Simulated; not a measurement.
# Single-point calculation of Au2SiO3

System: Au2SiO3 (Immm, 6 atoms in the cell).
Method: DFT, r2SCAN+rVV10, plane waves, PAW, no spin polarisation.

The structure was built on a prototype by a generator; it need not be a known phase. The geometry comes from this level: r2scan-rvv10. Figures and captions count atoms from 1; the log counts them from 0 in places.

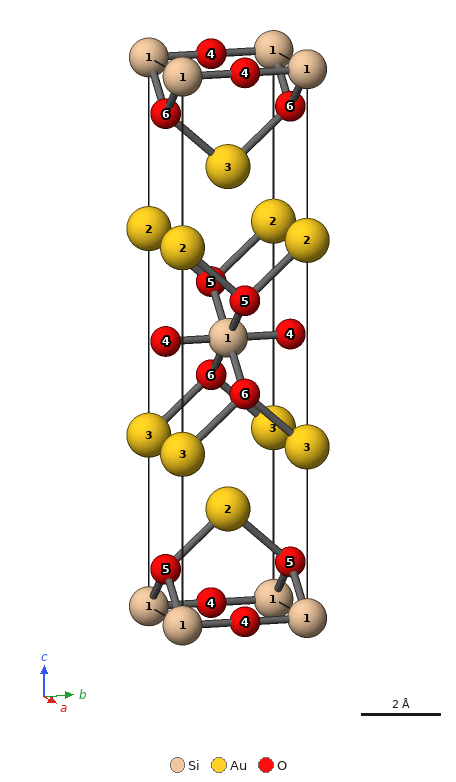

Fig. 1: The structure as given in the input (ball-and-stick view of the cell 2 times as large as that of the calculation, set on its symmetry axes, seen slightly off an axis; atoms are numbered from 1 in the order of the input). An atom can appear more than once, as a periodic image.

**The input**
```yaml
crystal:
  lattice:
    - [-1.398450176, 1.670273081, 7.1207510589]
    - [1.398450176, -1.670273081, 7.1207510589]
    - [1.398450176, 1.670273081, -7.1207510589]
  atoms:
    - { symbol: Si, position: [0.0, 0.0, 0.0] }
    - { symbol: Au, position: [0.6881436773, 0.6881436773, 0.0] }
    - { symbol: Au, position: [0.3118563227, 0.3118563227, 0.0] }
    - { symbol: O, position: [0.5, 0.0, 0.5] }
    - { symbol: O, position: [0.0849090524, 0.5849090524, 0.5] }
    - { symbol: O, position: [0.9150909476, 0.4150909476, 0.5] }
kpoints:
  mp_grid: { grid: [14, 14, 14] }
  band_path:
    path:
      - [0.0, 0.0, 0.0]
      - [0.5, 0.5, -0.5]
      - [0.259642339, 0.740357661, -0.259642339]
      - [-0.259642339, 0.259642339, 0.259642339]
      - [0.2637550878, -0.2637550878, 0.2637550878]
      - [0.7362449122, 0.2637550878, -0.2637550878]
      - [0.0, 0.5, 0.0]
      - [0.25, 0.25, 0.25]
      - [0.5, 0.0, 0.0]
    npoints: 1
hamiltonian:
  xc: r2scan
  dispersion: rvv10
scf:
  occupations: { method: fermi_dirac, width: 0.03 }
  n_extra_bands: 5
output:
  forces: true
  stress: true
  eigenvalues: true
```

Launch command:
```bash
dft run input.yaml --threads 2 --pin off --max-ram 2211MiB --backend cpu --events-out ev --progress --plain --runs-dir out
```

**The program's output**
```
basis.fft_grid_basis auto: the FFT boxes are laid along the combinations [[1, 0, 1], [0, 1, 1], [0, 0, 1]] of the cell's own vectors, 3.341, 2.797 and 7.447 Å long. The dense box has 30×24×64 points. Along the cell's own vectors, as sized, it would have 64×64×64, 5.69 times as many. Of the 8 symmetry operations that the crystal satisfies within crystal.symmetry.tolerance (time reversal apart; of a slab, those that keep its plane) the dense box along the cell's own vectors carries 8, and the one as laid loses 6 of those. basis.fft_grid_basis: typed keeps the cell's own vectors: state it where this run's energies or levels are differenced outside the engine with another run's, or held beside a run that keeps those vectors.
scf.n_extra_bands = 5 over 30 filled bands (N_el = 60.0): the run solves 35 bands
Engine: dft, x86_64-unknown-linux-gnu
Pseudopotentials: kind: paw
Pseudopotential: Si, paw, valence charge 4, recommended cutoff 500 eV (meta_gga), Si.paw
Pseudopotential: Au, paw, valence charge 19, recommended cutoff 500 eV (meta_gga), Au.paw
Pseudopotential: O, paw, valence charge 6, recommended cutoff 500 eV (meta_gga), O.paw
Functional definition: r2SCAN+rVV10
  parameter k0 = 0.174
  parameter k1 = 0.065
  parameter a1 = 4.9479
  exchange = r2scan_x(k0 = k0, k1 = k1, a1 = a1)
  correlation = r2scan_c + rvv10(11.95, 0.0093)
Crystal: 6 atoms, lattice volume = 66.530 Å³
Basis set: ecut = 500 eV, 1667 PW (Γ), FFT grids on a1+a3, a2+a3, a3, exchange–correlation on 120×96×256 points (64 copies of the dense FFT grid, shifted against one another)
Bands: 35, of which v1, the nominal top of the filled ones, is band 30 counted from 1 (29 counted from 0)
Symmetry: 8 space group operations
Space group: Immm (ITA 71), of the structure as read, at distance tolerance 4.1e-5 Å
k-points: 428 of 2744
Non-local potential: Si, projectors of the file, l = 0: 2, l = 1: 2, l = 2: 2
Non-local potential: Au, projectors of the file, l = 0: 3, l = 1: 2, l = 2: 2, l = 3: 1
Non-local potential: O, projectors of the file, l = 0: 2, l = 1: 2, l = 2: 1
PAW form: soft (Blöchl's): semilocal exchange-correlation on the pseudo side does not see the compensation charge
rVV10 density: all electrons in the spheres
PAW frozen core: Si, regenerated for the run's functional (the file was generated under x = pbe(κ = 0.804, μ = 0.2195149727645171), c = pbe(β = 0.06672455060314922))
PAW frozen core: Au, regenerated for the run's functional (the file was generated under x = pbe(κ = 0.804, μ = 0.2195149727645171), c = pbe(β = 0.06672455060314922))
PAW frozen core: O, regenerated for the run's functional (the file was generated under x = pbe(κ = 0.804, μ = 0.2195149727645171), c = pbe(β = 0.06672455060314922))
PAW one-centre angular grid: Si, 302 points (default); XC on 160 Gauss nodes
PAW one-centre angular grid: Au, 590 points (default); XC on 160 Gauss nodes
PAW one-centre angular grid: O, 302 points (default); XC on 160 Gauss nodes
Initial density: superposition of atomic densities (neutral atoms: chi_scale 0, normalization atom), corrected by the library's trained network
Initial wavefunctions: pseudopotential atomic-orbital guess
Functional: x = r2scan, c = r2scan + rvv10(b = 11.95, C = 0.0093); τ floored in thin density (d = 2e-4 eV/Å³)
SCF iter   1: F=—  HF=-28663.912084 eV  |F-HF|=—  |Δ(HF+E_count)|=         —  Δρ=1.43e-2  dr2=8.23e-2  dr2_τ=2.93e-1  ethr=1.77e-3  ⟨swp⟩=7.0  Hψ=64989  notcnv=0
preconditioner: auto → Kerker (q_TF=auto, 2.682 Å⁻¹)  [metal: Δε(μ)=0.008 eV  Ē_g=12.513 eV  σ=0.030 eV  W_gap=0.07  n_scr=22 (ndim 8)  ℏωp=30.2 eV  f_vac=0.000  D(μ)=0.85/eV (n_scr^D=2)]
SCF iter   2: F=—  HF=-28664.081855 eV  |F-HF|=—  |Δ(HF+E_count)|=   1.70e-1  Δρ=8.41e-3  dr2=3.22e-2  dr2_τ=2.28e-3  ethr=1.37e-4  ⟨swp⟩=2.4  Hψ=29936  notcnv=0  defer=219
SCF iter   3: F=—  HF=-28664.081668 eV  |F-HF|=—  |Δ(HF+E_count)|=   1.87e-4  Δρ=2.89e-3  dr2=3.87e-3  dr2_τ=8.19e-4  ethr=5.36e-5  ⟨swp⟩=2.0  Hψ=24843  notcnv=0  defer=219
SCF iter   4: F=—  HF=-28664.081116 eV  |F-HF|=—  |Δ(HF+E_count)|=   5.53e-4  Δρ=7.89e-4  dr2=9.83e-4  dr2_τ=7.92e-5  ethr=6.45e-6  ⟨swp⟩=2.0  Hψ=25427  notcnv=0  defer=219
SCF iter   5: F=—  HF=-28664.081082 eV  |F-HF|=—  |Δ(HF+E_count)|=   3.36e-5  Δρ=3.58e-4  dr2=3.42e-4  dr2_τ=4.38e-6  ethr=1.64e-6  ⟨swp⟩=1.0  Hψ=14761  notcnv=0  defer=219
SCF iter   6: F=—  HF=-28664.081064 eV  |F-HF|=—  |Δ(HF+E_count)|=   1.75e-5  Δρ=2.15e-4  dr2=7.40e-5  dr2_τ=3.16e-6  ethr=5.69e-7  ⟨swp⟩=1.8  Hψ=20282  notcnv=0  defer=219
SCF iter   7: F=—  HF=-28664.081051 eV  |F-HF|=—  |Δ(HF+E_count)|=   1.35e-5  Δρ=9.65e-5  dr2=1.44e-5  dr2_τ=7.96e-7  ethr=1.23e-7  ⟨swp⟩=2.2  Hψ=23231  notcnv=0  defer=219
SCF iter   8: F=—  HF=-28664.081049 eV  |F-HF|=—  |Δ(HF+E_count)|=   1.98e-6  Δρ=3.09e-5  dr2=5.26e-7  dr2_τ=5.34e-8  ethr=2.39e-8  ⟨swp⟩=2.2  Hψ=18879  notcnv=0  defer=219
SCF iter   9: F=—  HF=-28664.081049 eV  |F-HF|=—  |Δ(HF+E_count)|=   3.43e-8  Δρ=8.68e-6  dr2=1.00e-7  dr2_τ=4.72e-9  ethr=1.67e-10  ⟨swp⟩=8.3  Hψ=65867  notcnv=0
SCF iter  10: F=-28664.081049 eV  HF=-28664.081049 eV  |F-HF|=7.71e-10  |Δ(HF+E_count)|=   6.03e-9  Δρ=1.61e-6  dr2=2.45e-9  dr2_τ=9.26e-11  ethr=1.67e-10  ⟨swp⟩=4.2  Hψ=47567  notcnv=0
SCF 1 converged in 10 iterations: F = -28664.081049 eV  dr2 = 2.45e-9
  greatest PAW one-centre occupation: 1.003 electrons in one spin orbital (limit 2), on the Au atom at site 2 (counted from 0), in its partial waves of l = 0
```

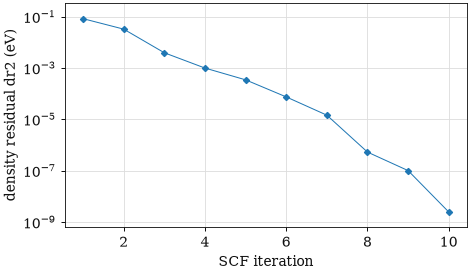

Fig. 2: Convergence of the self-consistent field: density residual dr2 against the SCF iteration. The residual falls at every step.

```
NSCF: frozen V_eff on 9 k-points
SCF converged after 10 iterations
Free energy (F): -28664.081049 eV
Harris-Foulkes:  -28664.081049 eV  (|F-HF|=7.71e-10)
Internal energy: -28664.078041 eV  (E = F + TS)
E sigma→0 (E₀):  -28664.079545 eV
Entropy (-TS):   -0.003008 eV (-0.501 meV/atom)
Fermi energy:    14.152362 eV
--- Per-component energies (eV) ---
  E_band       = -544.574212
  E_kinetic    = 1791.398920
  E_local      = -5275.704982  (includes V_loc(G=0)·N_el)
  E_nonlocal   = 316.238029
  E_hartree    = 2202.435909
  E_xc         = -701.880609
  E_vxc        = -981.274078  (∫ρ·V_xc dr)
  E_paw        = -20462.392115  (= ΣΔE_a)
  E_vpaw       = -864.250447  (= ΣTr[D̂ρ^β])
  E_aug_tail   = 0.003672  (compensation charges beyond the density's cutoff)
  E_vtau       = 64.140921  (kinetic-family band-sum trace: ∫τ·v_τ [+ j·A + Jᵃ·Aᵃ] dr)
  E_ewald      = -6533.651962
  E_core_change = -0.524903  (= ΣΔE_core)
  E_smearing   = -0.003008  (= −TS)
  E_closure    = 0.000000  (closes the sum)
  Σ components = -28664.081049   (vs F -28664.081049, Δ=0.00e0)
--- Forces (eV/Å), atoms counted from 1 ---
  atom   1  Si     0.00000000     0.00000000     0.00000000
  atom   2  Au     0.00000000     0.00000000    -0.01467991
  atom   3  Au     0.00000000     0.00000000     0.01467991
  atom   4  O      0.00000000     0.00000000     0.00000000
  atom   5  O      0.00000000     0.00000000     0.01254289
  atom   6  O      0.00000000     0.00000000    -0.01254289
  max |Σ_I F_I| component: 1.73e-18 eV/Å
--- Stress (GPa, compression-positive) ---
       -0.006571       0.000000       0.000000
        0.000000       0.176510       0.000000
        0.000000       0.000000       0.072280
  P = ⅓ Tr σ = 0.0807 GPa (0.807 kbar)
--- Band table (eV; the first three rows and the last of 428) ---
  k-point 0: bands = ["-92.9107", "-92.8966", "-43.8921", "-43.8520", "-43.7875", "-43.7318", "-43.6165", "-43.5522", "-8.0007", "-5.6958", "-4.0508", "5.6284", "6.3250", "7.6981", "8.0210", "8.3727", "8.4006", "9.3525", "10.2110", "10.2982", "11.1435", "11.1834", "11.2904", "11.4856", "11.4938", "11.5377", "12.3101", "12.4184", "12.4657", "13.9825", "14.5840", "18.9957", "20.3537", "22.8675", "24.3938"]
  k-point 1: bands = ["-92.9099", "-92.8966", "-43.8914", "-43.8526", "-43.7866", "-43.7339", "-43.6221", "-43.5619", "-7.9085", "-5.6595", "-4.1157", "5.5594", "6.5880", "7.7878", "8.0928", "8.3977", "8.4644", "9.2035", "9.9565", "10.0413", "10.9837", "11.0485", "11.2870", "11.3801", "11.5851", "11.7077", "12.2234", "12.5168", "12.8743", "13.8016", "14.4702", "19.0289", "20.7921", "23.0075", "23.8180"]
  k-point 2: bands = ["-92.9079", "-92.8965", "-43.8887", "-43.8542", "-43.7841", "-43.7408", "-43.6372", "-43.5891", "-7.6416", "-5.5575", "-4.2903", "5.5426", "6.9521", "8.0191", "8.2526", "8.3275", "8.6457", "9.0081", "9.5550", "9.9413", "10.4543", "10.7078", "10.9601", "11.3207", "11.7495", "11.7752", "12.4176", "12.8200", "13.2181", "13.4281", "14.4025", "19.1604", "21.8767", "23.0833", "23.3161"]
  k-point 427: bands = ["-92.9107", "-92.8966", "-43.8921", "-43.8520", "-43.7875", "-43.7318", "-43.6165", "-43.5522", "-7.9905", "-5.7236", "-4.0415", "6.2728", "6.5073", "6.5654", "7.9860", "8.9009", "9.0733", "9.2227", "9.3084", "9.6358", "10.5602", "10.8558", "11.1380", "11.1437", "12.3098", "12.3218", "12.6761", "13.0746", "13.0773", "13.9641", "14.2825", "17.3024", "21.5967", "22.9430", "24.2369"]
```

**File bands.tsv**
```
# k_distance	band_0	band_1	band_2	band_3	band_4	band_5	band_6	band_7	band_8	band_9	band_10	band_11	band_12	band_13	band_14	band_15	band_16	band_17	band_18	band_19	band_20	band_21	band_22	band_23	band_24	band_25	band_26	band_27	band_28	band_29	band_30	band_31	band_32	band_33	band_34
# fermi_ev = 14.152362
# lock_threshold_ev = 1e-6
# [0, 0, 0] at k_distance = 0.000000
# [0.5, 0.5, -0.5] at k_distance = 0.441188
# [0.259642339, 0.740357661, -0.259642339] at k_distance = 1.521107
# [-0.259642339, 0.259642339, 0.259642339] at k_distance = 1.970723
# [0.2637550878, -0.2637550878, 0.2637550878] at k_distance = 3.502161
# [0.7362449122, 0.2637550878, -0.2637550878] at k_distance = 3.955324
# [0, 0.5, 0] at k_distance = 5.404503
# [0.25, 0.25, 0.25] at k_distance = 6.344945
# [0.5, 0, 0] at k_distance = 7.468186
# levels_relative_to = fermi_ev
# free_energy_ev = -28664.081049
# largest_residual_norms_ev = 6.888e-4 7.015e-4 6.449e-4 5.663e-4 6.539e-4 6.483e-4 6.278e-4 6.013e-4 4.286e-4 4.696e-4 4.766e-4 1.000e-3 8.490e-4 1.081e-3 7.242e-4 7.822e-4 7.473e-4 7.909e-4 1.275e-3 1.080e-3 1.239e-3 1.151e-3 5.345e-4 1.288e-3 1.089e-3 9.789e-4 8.819e-4 7.126e-4 1.319e-3 1.173e-3 1.398e-3 1.054e-3 1.437e-3 1.380e-3 2.825e-3
0.000000	-107.063024	-107.048962	-58.044486	-58.004337	-57.939859	-57.884121	-57.768876	-57.704541	-22.153035	-19.848116	-18.203197	-8.523921	-7.827378	-6.454262	-6.131322	-5.779633	-5.751767	-4.799870	-3.941397	-3.854195	-3.008848	-2.968927	-2.862004	-2.666720	-2.658531	-2.614650	-1.842307	-1.733987	-1.686709	-0.169875	0.431677	4.843318	6.201370	8.715122	10.241480
0.441188	-107.063023	-107.048959	-58.044495	-58.004317	-57.939864	-57.884131	-57.768862	-57.704537	-22.142856	-19.875967	-18.193867	-7.879518	-7.645020	-7.586974	-6.166411	-5.251457	-5.079058	-4.929649	-4.843997	-4.516532	-3.592179	-3.296573	-3.014337	-3.008666	-1.842569	-1.830540	-1.476287	-1.077770	-1.075068	-0.188247	0.130178	3.150076	7.444321	8.790647	10.084526
1.521107	-107.049388	-107.048540	-57.982562	-57.980455	-57.980021	-57.974104	-57.861022	-57.860107	-20.284766	-19.447500	-19.204922	-7.708509	-7.688785	-7.264090	-6.401350	-6.002677	-5.535226	-5.373551	-4.795632	-3.896535	-3.884980	-3.716688	-3.484990	-2.871333	-2.544216	-1.181370	-0.910500	-0.663107	-0.578521	-0.118182	1.411690	2.094283	7.516787	8.350895	9.198447
1.970723	-107.049388	-107.048540	-57.982562	-57.980455	-57.980021	-57.974104	-57.861022	-57.860107	-20.284766	-19.447500	-19.204922	-7.708509	-7.688785	-7.264090	-6.401350	-6.002677	-5.535226	-5.373551	-4.795632	-3.896535	-3.884980	-3.716688	-3.484990	-2.871333	-2.544216	-1.181370	-0.910500	-0.663107	-0.578521	-0.118182	1.411690	2.094283	7.516787	8.350895	9.198447
3.502161	-107.056232	-107.055016	-58.058299	-58.054577	-57.900585	-57.895500	-57.738319	-57.732765	-21.072131	-19.694294	-19.481919	-9.134237	-6.981576	-6.238037	-5.815303	-5.321084	-4.831792	-4.709682	-4.371053	-4.016629	-3.475261	-3.385635	-3.259885	-2.768024	-2.662985	-2.584410	-1.655460	-1.574534	-1.056133	-0.369818	2.004267	2.079482	6.296928	7.052278	8.948246
3.955324	-107.056232	-107.055016	-58.058299	-58.054577	-57.900585	-57.895500	-57.738319	-57.732765	-21.072131	-19.694294	-19.481919	-9.134237	-6.981576	-6.238037	-5.815303	-5.321084	-4.831792	-4.709682	-4.371053	-4.016629	-3.475261	-3.385635	-3.259885	-2.768024	-2.662985	-2.584410	-1.655460	-1.574534	-1.056133	-0.369818	2.004267	2.079482	6.296928	7.052278	8.948246
5.404503	-107.048938	-107.048937	-57.981576	-57.981575	-57.977228	-57.977226	-57.860859	-57.860854	-20.263922	-19.466907	-19.201459	-7.796063	-7.558512	-7.327223	-6.396643	-6.025106	-5.523369	-5.378463	-4.710985	-3.974461	-3.925206	-3.711953	-3.424911	-2.960908	-2.507719	-1.005695	-0.870995	-0.732757	-0.622954	-0.153057	1.634169	1.860719	7.610344	8.193899	9.255564
6.344945	-107.048573	-107.048570	-58.025299	-58.025294	-57.926864	-57.926860	-57.883623	-57.883622	-20.101174	-19.100421	-18.951551	-10.493706	-7.177975	-6.845216	-6.549480	-5.924389	-5.487654	-5.313714	-4.631251	-4.391875	-4.098319	-2.992401	-2.893150	-2.557061	-2.540252	-1.854392	-1.240432	-1.201355	-0.530442	0.037650	4.782595	4.923196	6.460943	6.528813	10.868969
7.468186	-107.055626	-107.055624	-58.056674	-58.056663	-57.897963	-57.897958	-57.735542	-57.735538	-21.057309	-19.693045	-19.498548	-9.132695	-6.884820	-6.357500	-5.859050	-5.295700	-4.814538	-4.745558	-4.396610	-3.988151	-3.609072	-3.178991	-3.165445	-2.864237	-2.688800	-2.457147	-1.630879	-1.609096	-1.038341	-0.505881	1.949391	2.130802	6.457180	6.891755	8.857678
```

**Results in brief**

| quantity | value |
| --- | --- |
| outcome | converged |
| space group (tolerance 0.01 Å) | Immm (71) |
| electrons treated | 60 |
| free energy | −28664.0810 eV |
| Fermi energy | 14.152 eV |
| band gap | none (metallic) |
| pressure | 0.08 GPa |
| largest force (length of the vector) | 0.015 eV/Å |
| hardware | 2 threads of Intel Xeon (Granite Rapids), 32 GiB of memory available, shared host |
| wall time | 41 s (CPU time 81 s) |
| peak memory | 1.2 GiB |

Spin–orbit coupling is left out, which matters for Au.
